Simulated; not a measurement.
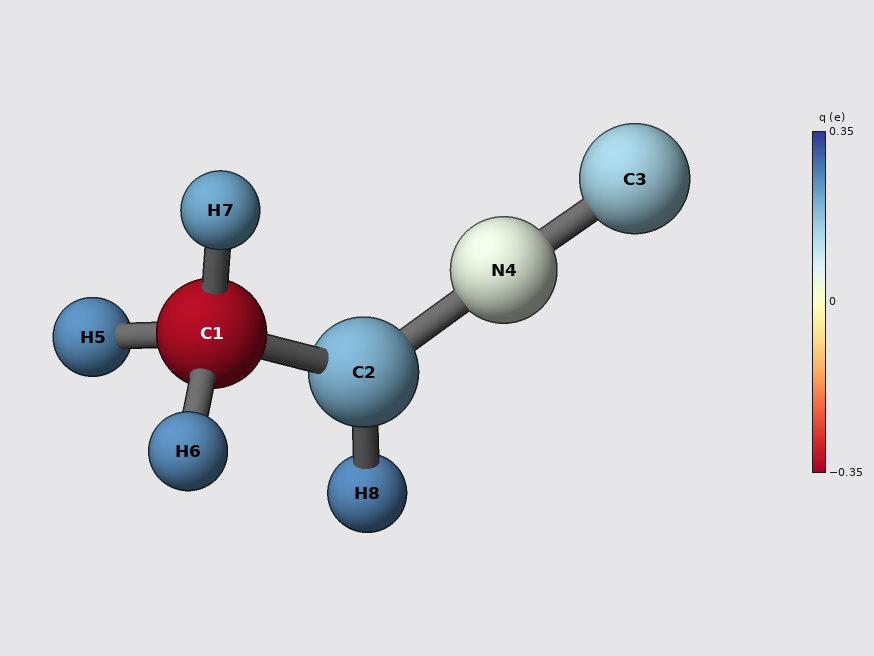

Atoms are coloured by their Mulliken charges. State: charge +1, singlet. The computed structure is the end point of a PBE0-D4/def2-TZVP optimisation. No frequency run is at hand to confirm it as a minimum. Method: RKS PBE0-D4/def2-TZVP.

Which atom carries the highest charge (most positive or least negative)?

H8 (0.25 e).

And the lowest?

C1 (−0.33 e).

List the Mulliken charges.

```json
{"atom": "C1", "value (e)": "−0.33"}
{"atom": "C2", "value (e)": "0.19"}
{"atom": "C3", "value (e)": "0.14"}
{"atom": "N4", "value (e)": "0.05"}
{"atom": "H5", "value (e)": "0.24"}
{"atom": "H6", "value (e)": "0.24"}
{"atom": "H7", "value (e)": "0.21"}
{"atom": "H8", "value (e)": "0.25"}
```

Mulliken values depend strongly on the basis set and can even reverse the polarity of a bond.

Run time: the PBE0-D4/def2-TZVP run behind this (8 atoms in its input) took 21 s (wall time) on 2 threads of Arm Neoverse V1. The host was shared, so the time is rough. The program was a development build.
